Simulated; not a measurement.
## Ligand exchange: Si(CH3)F3 + SiH3(CF3) → Si(CH3)(SiH3)F2 + CF4

Species: Si(CH3)F3 (methyltrifluorosilane), singlet; SiH3(CF3), singlet; Si(CH3)(SiH3)F2, singlet; CF4 (tetrafluoromethane) `FC(F)(F)F`, singlet. The partners trade F for SiH3: Si–F and C–SiH3 bonds give way to Si–SiH3 and C–F.

Shapes, held fixed at every level: PBE0-D4/def2-TZVP. Programs: an electronic-structure code. The zero-point and thermal change to 298 K, harmonic and unscaled (PBE0-D4/def2-TZVP), is +0.1 kJ/mol.

```
               level                    kind  ΔH(298 K) (kJ/mol)  less CCSD(T)/CBS estimate
         HF/def2-SVP            Hartree–Fock              +131.8                      -45.5
       HF/def2-TZVPP            Hartree–Fock              +169.7                       -7.6
   PBE-D4/def2-TZVPP                     GGA              +149.3                      -28.0
 B3LYP-D4/def2-TZVPP           global hybrid              +170.1                       -7.2
  wB97M-V/def2-TZVPP  range-separated hybrid              +171.4                       -5.9
  wB97X-V/def2-TZVPP  range-separated hybrid              +162.5                      -14.8
        MP2/def2-SVP     perturbation theory              +134.3                      -43.0
CCSD(T)/CBS estimate   coupled cluster or CI              +177.3                        0.0
```

The highest level, CCSD(T)/CBS estimate, gives ΔH(298 K) = +177.3 kJ/mol; the levels span +131.8 to +177.3. The column of differences is taken from that level and isn't an error. No measured value is set beside it here. The CBS estimate extrapolates MP2 from def2-TZVPP and def2-QZVPP and adds CCSD(T) − MP2 in the triple-zeta set, cores frozen. CCSD(T)/CBS estimate lies outside the range of all other levels here, so it shouldn't be taken on trust.

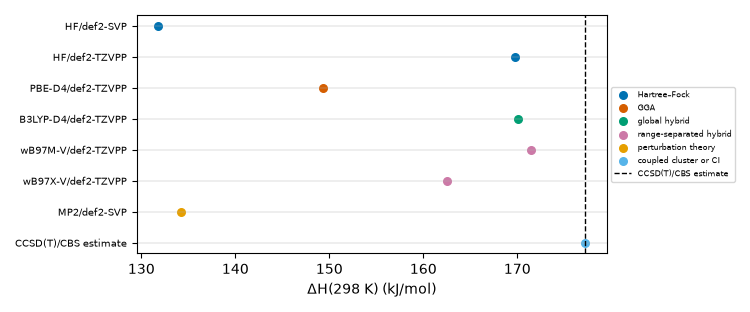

The values of the table, level by level.

Timing: 28 of the runs behind this (inputs of 5 to 11 atoms) took 1.6 s to 2.8 min of wall time each (median 4.8 s), on 2 to 4 threads of Arm Neoverse V1 or Arm Neoverse V2 (where recorded). Of these: PBE-D4/def2-TZVPP single point (4 runs), 1.6 to 2.4 s each; B3LYP-D4/def2-TZVPP single point (4 runs), 2.6 to 4.8 s each; wB97M-V/def2-TZVPP single point (4 runs), 6.5 to 12 s each; PBE0-D4/def2-TZVP vibrational analysis (4 runs), 22 s to 2.3 min each. This isn't a like-for-like benchmark. Some hosts were shared, so the times are rough. The program was a development build.
